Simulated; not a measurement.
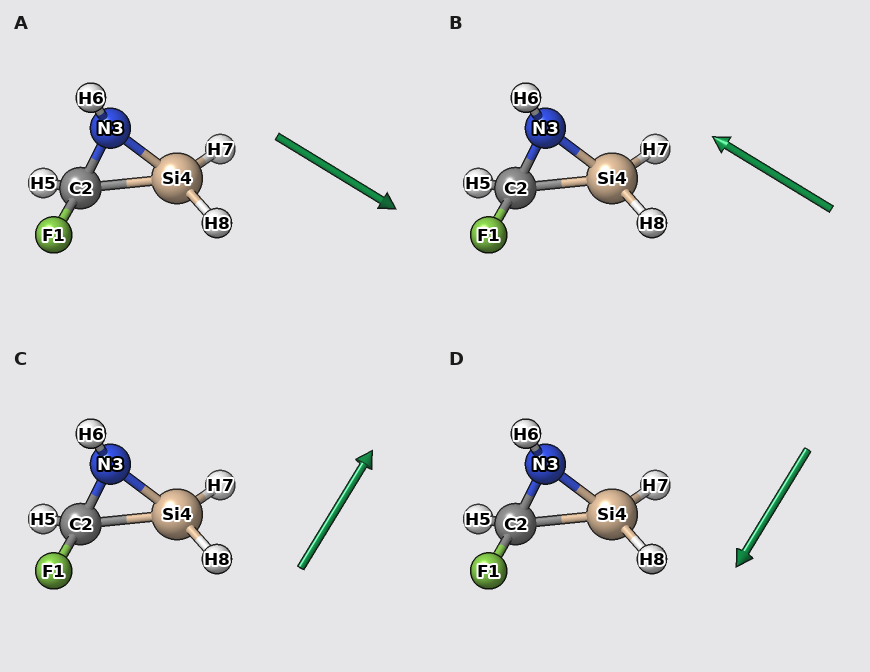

The same molecule four times, each with an arrow. The computed structure is the end point of a PBE-D4/def2-SVP optimisation. No frequency run is at hand to confirm it as a minimum. Method: RKS PBE-D4/def2-SVP.

### Which arrow points along the dipole moment, from the negative to the positive end?

C. The dipole moment is 1.37 D; it points from the side of F1 to the side of H7 (the outermost atoms at the two ends).

Time and hardware: the run behind this (8 atoms in its input) took 16 s (wall time) on 2 threads of Arm Neoverse V1. The host was shared with other jobs. The program was a development build.
